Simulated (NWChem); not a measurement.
# C3HF (SMILES C#C[C]F): levels of theory compared

We compute a comparison of 3 runs (UHF/STO-3G, UHF/3-21G, UB3LYP/6-31G*) of C3HF. 

Program for the calculation: NWChem 7.3.0.

### Step 1. Starting point

C3HF: 5 atoms, total charge 0, spin state triplet. SMILES: `C#C[C]F`. Geometry: relaxed at GFN2-xTB.

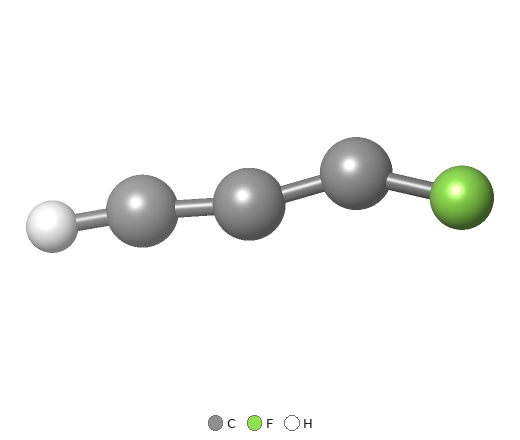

Viewed from a chosen angle; carbon grey, fluorine green, hydrogen white.

### Step 2. Energy and gradient at UHF/STO-3G (run 1)

mol.nw

```
start mol
memory 2200 mb
geometry units angstroms noautosym nocenter noautoz
   C        0.726070       1.066410      -0.031300
   C        0.005460       0.038920      -0.012300
   C       -0.498130      -1.109760       0.228360
   F       -1.381130      -2.017410      -0.071200
   H        1.147740       2.021840      -0.113560
end
basis spherical bse
   * library STO-3G
end
scf
   triplet
   uhf
   thresh 1e-08
   maxiter 80
end
task scf gradient
```

Started as:

```sh
nwchem mol.nw > mol.out
```

Output:

```text
[...]
  functions       =    21
[...]
  wavefunction    = UHF
[...]
         Total SCF energy =   -210.653598470426
      One electron energy =   -459.266983099885
      Two electron energy =    163.491330122587
 Nuclear repulsion energy =     85.122054506872
                       Sz =      1.0000
                 Sz(Sz+1) =      2.0000
                      S^2 =      2.4922
[...]
                         UHF ENERGY GRADIENTS
    atom               coordinates                        gradient
                 x          y          z           x          y          z
   1 C       1.372073   2.015223  -0.059148   -0.010971  -0.006615  -0.000155
   2 C       0.010318   0.073548  -0.023244    0.000111  -0.023404   0.013478
   3 C      -0.941329  -2.097142   0.431538   -0.011620   0.025003  -0.028882
   4 F      -2.609957  -3.812352  -0.134548    0.029980   0.024840   0.014156
   5 H       2.168914   3.820724  -0.214597   -0.007500  -0.019824   0.001403
[...]
```

Run time: 0.96 s. Hardware: 1 thread of AMD EPYC 9R45 (Zen 5), shared host; peak memory 0.1 GiB.

### Step 3. Energy and forces at UHF/3-21G (run 2)

run.py

```python
from ase import Atoms
from ase.calculators.nwchem import NWChem

mol = Atoms(['C', 'C', 'C', 'F', 'H'], positions=[
    [0.726070, 1.066410, -0.031300],
    [0.005460, 0.038920, -0.012300],
    [-0.498130, -1.109760, 0.228360],
    [-1.381130, -2.017410, -0.071200],
    [1.147740, 2.021840, -0.113560],
])

calc = NWChem(
    label='c3hf',
    theory='scf',
    memory='2200 mb',
    basis='3-21G',
    basispar='spherical bse',
    scf={'nopen': '2', 'uhf': None, 'thresh': '1e-08', 'maxiter': '80', 'print': 'low'},
)
mol.calc = calc

forces = mol.get_forces()
print("Total energy (eV):", round(mol.get_potential_energy(), 6))
print("forces (eV/A):")
for s, f in zip(mol.symbols, forces):
    print(f"{s:2s} {f[0]:10.5f} {f[1]:10.5f} {f[2]:10.5f}")
```

Started as:

```sh
export ASE_NWCHEM_COMMAND="nwchem PREFIX.nwi > PREFIX.nwo"
python run.py
```

Output:

```text
Total energy (eV): -5776.824107
forces (eV/A):
C     0.28760    0.54826   -0.14326
C    -0.01193    0.50486   -0.37970
C     0.66005   -0.54363    1.08660
F    -1.08475   -0.78151   -0.59171
H     0.14902    0.27207    0.02813
```

The calculator wrote c3hf.nwi:

```
title "c3hf"

permanent_dir c3hf

scratch_dir c3hf

start c3hf

geometry units angstrom nocenter noautosym noautoz
  C  7.2606999999999999e-01 1.0664100000000001e+00 -3.1300000000000001e-02
  C  5.4599999999999996e-03 3.8920000000000003e-02 -1.2300000000000000e-02
  C  -4.9813000000000002e-01 -1.1097600000000001e+00 2.2836000000000001e-01
  F  -1.3811300000000000e+00 -2.0174099999999999e+00 -7.1199999999999999e-02
  H  1.1477400000000000e+00 2.0218400000000001e+00 -1.1355999999999999e-01
end

memory 2200 mb

basis spherical bse noprint
   * library 3-21G
end

scf
  nopen 2
  uhf
  thresh 1e-08
  maxiter 80
  print low
end

task scf gradient
```

c3hf.nwo:

```text
Northwest Computational Chemistry Package (NWChem) 7.3.0
             --------------------------------------------------------

           Job information
           ---------------

    nwchem branch   = 7.3.0
    use scalapack   = T
    input           = c3hf.nwi
    prefix          = c3hf.
    data base       = c3hf/c3hf.db
    status          = startup
    nproc           =        1

           Memory information
           ------------------

    heap     =     72089596 doubles =      550.0 Mbytes
    stack    =     72089601 doubles =      550.0 Mbytes
    global   =    144179200 doubles =     1100.0 Mbytes (distinct from heap & stack)
    total    =    288358397 doubles =     2200.0 Mbytes
    verify   = yes
    hardfail = no

[... 37 lines left out ...]
            Nuclear Dipole moment (a.u.)
[... 61 lines left out ...]
       Final UHF  results
[... 2 lines left out ...]
         Total SCF energy =   -212.294371989019
      One electron energy =   -458.962164044929
      Two electron energy =    161.545737549038
 Nuclear repulsion energy =     85.122054506872
[... 1 line left out ...]
                       Sz =      1.0000
                 Sz(Sz+1) =      2.0000
                      S^2 =      2.4054

        Time for solution =      0.5s

                              NWChem Gradients Module
                              -----------------------

                         UHF ENERGY GRADIENTS

    atom               coordinates                        gradient
                 x          y          z           x          y          z
   1 C       1.372073   2.015223  -0.059148   -0.005593  -0.010662   0.002786
   2 C       0.010318   0.073548  -0.023244    0.000232  -0.009818   0.007384
   3 C      -0.941329  -2.097142   0.431538   -0.012836   0.010572  -0.021131
   4 F      -2.609957  -3.812352  -0.134548    0.021095   0.015198   0.011507
   5 H       2.168914   3.820724  -0.214597   -0.002898  -0.005291  -0.000547

 Task  times  cpu:        0.6s     wall:        0.6s
 Total times  cpu:        0.6s     wall:        0.6s
```

Run time: 1.3 s. Hardware: 1 thread of AMD EPYC 9R45 (Zen 5), shared host; peak memory 0.1 GiB.

### Step 4. Energy and forces at UB3LYP/6-31G(d) (Cartesian functions) (run 3)

c3hf.nw

```
start c3hf
memory 2200 mb

geometry units angstroms noautosym nocenter noautoz
C     0.726070    1.066410   -0.031300
C     0.005460    0.038920   -0.012300
C    -0.498130   -1.109760    0.228360
F    -1.381130   -2.017410   -0.071200
H     1.147740    2.021840   -0.113560
end

basis cartesian
* library 6-31G*
end

dft
xc b3lyp
mult 3
grid xfine
convergence energy 1e-08
maxiter 100
mulliken
print low
end

task dft gradient
```

Started as:

```sh
nwchem c3hf.nw > c3hf.out
```

Output:

```text
[...]
 d= 0,ls=0.0,diis     1   -214.4585447208 -3.00D+02  1.28D-02  2.03D-01     0.9
[...]
 d= 0,ls=0.0,diis    13   -214.5461178924 -2.46D-09  1.12D-06  3.98D-10    11.3
[...]
         Total DFT energy =     -214.546117892421
      One electron energy =     -461.130542306927
           Coulomb energy =      188.473260214974
    Exchange-Corr. energy =      -27.010890307340
 Nuclear repulsion energy =       85.122054506872
[...]
      Total Density - Mulliken Population Analysis
     ---------------------------------------------
    Atom       Charge   Shell Charges
 -----------   ------   -------------------------------------------------------
    1 C    6     6.33   1.99  0.71  1.98  0.66  0.98 -0.00
    2 C    6     5.79   1.99  0.71  2.07  0.48  0.54 -0.01
    3 C    6     5.91   1.99  0.69  1.93  0.53  0.74  0.02
    4 F    9     9.18   1.99  0.96  3.30  0.93  1.92  0.07
    5 H    1     0.80   0.51  0.29
[...]
      <S2> =      2.0601 (Exact =     2.0000)
                         DFT ENERGY GRADIENTS
    atom               coordinates                        gradient
                 x          y          z           x          y          z
   1 C       1.372073   2.015223  -0.059148    0.000092   0.001048   0.002806
   2 C       0.010318   0.073548  -0.023244   -0.003456  -0.014428   0.006817
   3 C      -0.941329  -2.097142   0.431538    0.004871   0.029048  -0.015763
   4 F      -2.609957  -3.812352  -0.134548    0.004941  -0.001313   0.006106
   5 H       2.168914   3.820724  -0.214597   -0.006448  -0.014355   0.000034
 Task  times  cpu:       12.5s     wall:       12.5s
 Total times  cpu:       12.5s     wall:       12.5s
```

Run time: 13 s. Hardware: 1 thread of AMD EPYC 9R45 (Zen 5), shared host; peak memory 0.14 GiB.

### Step 5. The series

```
run                                level  Cartesian functions  iteration cap  energy (Eh)   ⟨S²⟩  largest force (eV/Å)  wall time
  1                           UHF/STO-3G                   no             80  -210.653598  2.492                 2.130     0.96 s
  2                            UHF/3-21G                   no             80  -212.294372  2.405                 1.462      1.3 s
  3  UB3LYP/6-31G* (Cartesian functions)                  yes            100  -214.546118  2.060                 1.718       13 s
```

### Step 6. What came out

| quantity | value |
| --- | --- |
| run 3: total energy | -214.54612 Eh |
| run 3: ⟨S²⟩ | 2.060 |
| run 3: largest force on an atom | 1.718 eV/Å |

What this shows: In run 1 the basis is minimal, so the values are rough. Spin contamination of the reference: run 1 ⟨S²⟩ = 2.49, run 2 ⟨S²⟩ = 2.41. All runs together took 16 s, the longest 13 s.
